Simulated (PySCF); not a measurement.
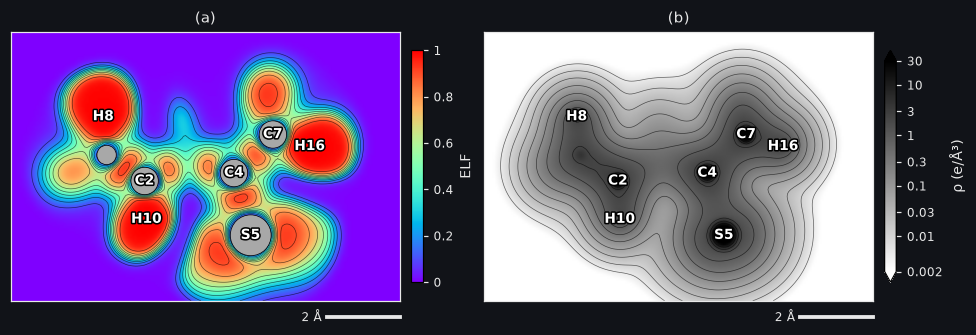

*C$_{6}$H$_{9}$S (SMILES C=CCC1([S-])CC1) (charge −1). (a) ELF; (b) electron density on the plane of atoms S5, C4 and C7. Grey discs cover the atomic cores in the ELF map.*

Geometry: GFN2-xTB.

Method: PBE0/pcSseg-1, SCF density, gas phase, non-relativistic (PySCF 2.14.0).

```xyz
16

C     2.4234   -0.2403    0.8105
C     1.5512   -0.5927   -0.1186
C     0.5585    0.3136   -0.7526
C    -0.8542   -0.2441   -0.5546
S    -1.2067   -1.6946   -1.5111
C    -1.4413   -0.0884    0.8237
C    -1.9429    0.7682   -0.3064
H     2.5018    0.7787    1.1623
H     3.1014   -0.9478    1.2635
H     1.4814   -1.6202   -0.4514
H     0.6381    1.3259   -0.3373
H     0.7430    0.3595   -1.8311
H    -0.8458    0.3833    1.5981
H    -2.0915   -0.8712    1.1885
H    -1.6972    1.8256   -0.2945
H    -2.9266    0.5535   -0.7005
```

### What does the map show?

The section cuts through C, S and H sites. C–S (1.77 Å): the density is about 1.3 e/Å³ at the midpoint; the ELF peaks at about 0.90 between the atoms: localised, covalent bonding. C–H (1.08 Å): ρ at the midpoint is about 2.1 e/Å³; the ELF climbs to about 1 towards the hydrogen, as it does in any bond to H: a covalent bond by its length. C–C (1.51 Å): the density is about 1.6 e/Å³ at the midpoint; the ELF peaks at about 0.90 between the atoms; a covalent bond. C–C (1.51 Å): the density is about 1.6 e/Å³ at the midpoint; the ELF peaks at about 0.90 between the atoms; a shared electron pair. The ELF also peaks beside S5, away from the bonds: lone-pair regions.

Timing: the PBE0/pcSseg-1 NMR shielding run behind this (16 atoms in its input) took 82 s of wall time on one thread (processor not recorded).
